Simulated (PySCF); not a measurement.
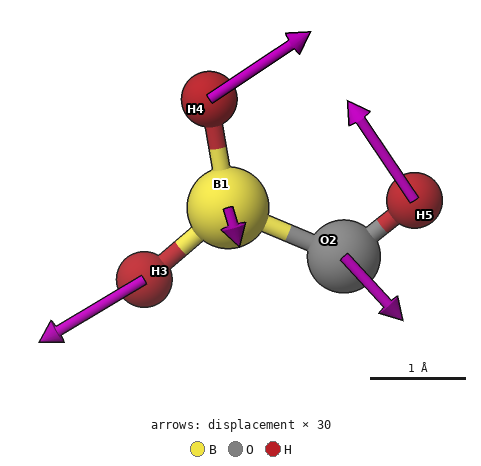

This is a relaxation of BH$_{3}$O. The starting structure is drawn; purple arrows show the displacements, 30 times their true length. The two geometries are superimposed by the best rigid fit.

A ball-and-stick model, seen at a tilt.

The start comes from GFN2-xTB.

Level of theory: PySCF, PBE0-D3(BJ)/def2-SVP geometry optimisation, gas phase. 

### What happened in the run?

The energy falls by 1.18 kcal/mol in 4 geometry steps. Largest force component: 0.84 eV/Å at the start, 0.017 eV/Å at the end. The largest moves after the best rigid fit, 0.044 Å, are those of H3 and H4. By element the largest moves are H 0.044 Å, O 0.031 Å, B 0.015 Å. Near-neighbour distances that change, for instance: B1–H3 1.172 → 1.209 Å, B1–H4 1.181 → 1.214 Å, B1–O2 1.326 → 1.345 Å, O2–H5 0.958 → 0.963 Å. Among the angles between lasting bonds that change: B1–O2–H5 117.9° → 113.4°. The run took of the order of 1.5 core-seconds on a shared host.
